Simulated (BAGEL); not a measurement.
# Cu2H2 ((CuH)2 ring): levels of theory compared

Wanted: a comparison of 5 runs (HF/3-21G, B3LYP/6-31G*, B3LYP/def2-TZVP, PBE0/def2-TZVP, RI-MP2/def2-TZVP) of Cu2H2 ((CuH)2 ring). 

The calculation is run with BAGEL 1.2.2.

9 further runs of the same task are left out: 5 that didn't finish, 4 set aside as unsound or not needed.

## (1) Starting point

Cu2H2 has 4 atoms, charge 0, and is taken as a singlet. The shape comes from GFN1-xTB, which is rough for such elements, and wasn't checked as a minimum.

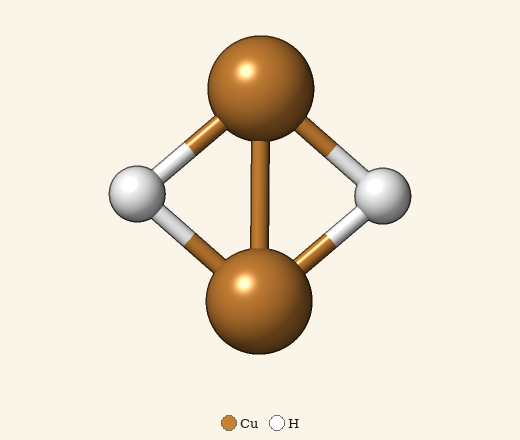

Viewed from a chosen angle; copper orange, hydrogen white.

## (2) The energy at HF/3-21G (density fitting with qzvpp-jkfit) (run 1)

hf.json reads:

```json
{ "bagel": [

{
  "title": "molecule",
  "basis": "3-21g.json",
  "df_basis": "qzvpp-jkfit",
  "angstrom": true,
  "geometry": [
    { "atom": "Cu", "xyz": [      -0.809180,      -0.057930,       0.769590 ] },
    { "atom": "H", "xyz": [       0.458000,       1.078540,       0.566770 ] },
    { "atom": "Cu", "xyz": [       0.808310,       0.058660,      -0.770690 ] },
    { "atom": "H", "xyz": [      -0.457130,      -1.079270,      -0.565670 ] }
  ]
},

{
  "title": "hf"
},

{
  "title": "print",
  "file": "orbitals.molden",
  "orbitals": true
}

]}
```

The basis set 3-21G is read from a file made from the Basis Set Exchange's data (not shown).

Run with:

```
$ BAGEL_NUM_THREADS=1 BAGEL hf.json > hf.out
```

What it wrote:

```text
* using 1 threads per process

  ===============================================================
  ===============================================================

  *** Geometry ***

  { "atom" : "Cu", "xyz" : [     -1.529129,     -0.109472,      1.454314 ] },
  { "atom" : "H", "xyz" : [      0.865495,      2.038145,      1.071040 ] },
  { "atom" : "Cu", "xyz" : [      1.527485,      0.110851,     -1.456393 ] },
  { "atom" : "H", "xyz" : [     -0.863851,     -2.039525,     -1.068961 ] },

  Number of auxiliary basis functions:      564

  Since a DF basis is specified, we compute 2- and 3-index integrals:
    o Being stored without compression. Storage requirement is 0.015 GB

  Number of basis functions:       58
  Number of electrons      :       60

    * METHOD: MOLECULE                             0.52

  *** RHF ***

  === Nuclear Repulsion ===
   234.9563362704

      * DIIS with orbital gradients will be used.

  === RHF iteration (3-21g.json) ===
      0      -3261.95925654          0.04911989           0.17
      1      -3247.73091124          0.19660291           0.16
      2      -3262.39162900          0.01318673           0.12
[... 21 lines of this table left out ...]
     24      -3262.47891892          0.00000001           0.13
    * SCF iteration converged.

    * Permanent dipole moment:
           (    0.001029,    -0.001334,     0.001671) a.u.

    * METHOD: HF                                   3.68

    * METHOD: PRINT                                0.01

  ===============================================================
```

It took 4.8 s on 1 thread of Intel Xeon at 2.50GHz (Skylake/Cascade Lake), shared host.

## (3) The energy at B3LYP/6-31G(d) (density fitting with qzvpp-jkfit, spherical functions) (run 2)

input.json reads:

```json
{ "bagel" : [

{
  "title" : "molecule",
  "basis" : "6-31gs.json",
  "df_basis" : "qzvpp-jkfit",
  "angstrom" : true,
  "geometry" : [
    { "atom" : "Cu", "xyz" : [      -0.809180,      -0.057930,       0.769590 ] },
    { "atom" : "H", "xyz" : [       0.458000,       1.078540,       0.566770 ] },
    { "atom" : "Cu", "xyz" : [       0.808310,       0.058660,      -0.770690 ] },
    { "atom" : "H", "xyz" : [      -0.457130,      -1.079270,      -0.565670 ] }
  ]
},

{
  "title" : "ks",
  "xc_func" : "b3lyp"
},

{
  "title" : "print",
  "file" : "orbitals.molden",
  "orbitals" : true
}

]}
```

The basis set 6-31G* is read from a file made from the Basis Set Exchange's data (not shown).

Run with:

```
$ BAGEL_NUM_THREADS=1 BAGEL input.json > input.out
```

What it wrote:

```text
* using 1 threads per process

  ===============================================================
  ===============================================================

  *** Geometry ***

  { "atom" : "Cu", "xyz" : [     -1.529129,     -0.109472,      1.454314 ] },
  { "atom" : "H", "xyz" : [      0.865495,      2.038145,      1.071040 ] },
  { "atom" : "Cu", "xyz" : [      1.527485,      0.110851,     -1.456393 ] },
  { "atom" : "H", "xyz" : [     -0.863851,     -2.039525,     -1.068961 ] },

  Number of auxiliary basis functions:      564

  Since a DF basis is specified, we compute 2- and 3-index integrals:
    o Being stored without compression. Storage requirement is 0.023 GB

  Number of basis functions:       72
  Number of electrons      :       60

    * METHOD: MOLECULE                             0.88

  *** Kohn-Sham DFT ***

    * Removing 6020 points whose weight is below 1.00e-10
    * Grid points: 53604

  === Nuclear Repulsion ===
   234.9563362704

       - DIIS with orbital gradients will be used.

  === KS iteration (b3lyp / 6-31gs.json) ===
      0      -3244.00218016          0.14708374           0.43
      1      -3151.25889047          0.38205396           0.43
      2      -3253.83852383          0.17718209           0.41
[... 16 lines of this table left out ...]
     19      -3281.62037240          0.00000000           0.54
    * SCF iteration converged.

    * Permanent dipole moment:
           (    0.000610,    -0.000608,     0.001006) a.u.

    * METHOD: KS                                   9.49

    * METHOD: PRINT                                0.01

  ===============================================================
```

It took 11 s on 1 thread of Intel Xeon at 2.50GHz (Skylake/Cascade Lake), shared host; peak memory 0.25 GiB.

Runs 3 to 4 aren't shown in full; the table further down has their settings and results.

## (4) A single-point energy at RI-MP2/def2-TZVP (density fitting with qzvpp-jkfit) (run 5)

calc.json reads:

```json
{ "bagel": [

{
  "title": "molecule",
  "basis": "def2-tzvp.json",
  "df_basis": "qzvpp-jkfit",
  "angstrom": true,
  "geometry": [
    { "atom": "Cu", "xyz": [   -0.809180,   -0.057930,    0.769590 ] },
    { "atom": "H", "xyz": [    0.458000,    1.078540,    0.566770 ] },
    { "atom": "Cu", "xyz": [    0.808310,    0.058660,   -0.770690 ] },
    { "atom": "H", "xyz": [   -0.457130,   -1.079270,   -0.565670 ] }
  ]
},
{
  "title": "hf"
},
{
  "title": "mp2",
  "ncore": 10
}

]}
```

The basis set def2-TZVP is read from a file made from the Basis Set Exchange's data (not shown).

Run with:

```
$ BAGEL_NUM_THREADS=1 BAGEL calc.json > calc.out
```

What it wrote:

```text
* using 1 threads per process

  ===============================================================
  ===============================================================

  *** Geometry ***

  { "atom" : "Cu", "xyz" : [     -1.529129,     -0.109472,      1.454314 ] },
  { "atom" : "H", "xyz" : [      0.865495,      2.038145,      1.071040 ] },
  { "atom" : "Cu", "xyz" : [      1.527485,      0.110851,     -1.456393 ] },
  { "atom" : "H", "xyz" : [     -0.863851,     -2.039525,     -1.068961 ] },

[... 23 lines left out ...]
    * SCF iteration converged.
[... 1 line left out ...]
    * Permanent dipole moment:
[... 2 lines left out ...]
    * METHOD: HF                                   4.96

  *** RHF ***

  === Nuclear Repulsion ===
   234.9563362704

      * DIIS with orbital gradients will be used.

  === RHF iteration (def2-tzvp.json) ===
      0      -3278.98028451          0.00000001           0.22
    * SCF iteration converged.

    * Permanent dipole moment:
           (    0.001237,    -0.001064,     0.001857) a.u.

  === DF-MP2 calculation ===

    * freezing 10 orbitals
    * 3-index integral transformation done
    * assembly done

      MP2 correlation energy:   -1.4172213752      0.23

      MP2 total energy:       -3280.3975058809

    * METHOD: MP2                                  0.74

  ===============================================================
```

Wall time 7.5 s (1 thread of Intel Xeon at 2.50GHz (Skylake/Cascade Lake), shared host).

## (5) Overview of the runs

```tsv
run	level	frozen core orbitals	energy (Eh)	dipole moment (D)	HOMO energy (eV)	LUMO energy (eV)	wall time
1	HF/3-21G (density fitting with qzvpp-jkfit)	–	-3262.478919	0.01	-6.92	0.56	4.8 s
2	B3LYP/6-31G* (density fitting with qzvpp-jkfit, spherical functions)	–	-3281.620372	0.00	-4.37	-2.56	11 s
3	B3LYP/def2-TZVP (density fitting with qzvpp-jkfit)	–	-3282.309059	0.00	-5.11	-2.66	20 s
4	PBE0/def2-TZVP (density fitting with qzvpp-jkfit)	–	-3281.712820	0.00	-5.23	-2.24	19 s
5	RI-MP2/def2-TZVP (density fitting with qzvpp-jkfit)	10	-3280.397506	–	–	–	7.5 s
```

## (6) Summary of results

| quantity | value |
| --- | --- |
| run 5: total energy | -3280.39751 Eh |
| run 5: correlation energy (10 core orbitals frozen) | -1417.2 mEh |

In words: Over runs 1, 2, 3, 4 the HOMO–LUMO gap runs from 1.81 eV (B3LYP/6-31G*) to 7.48 eV (HF/3-21G). The two ends differ in method and basis. Totals of different functionals can't be ranked against each other. All runs together took 63 s, the longest 20 s.
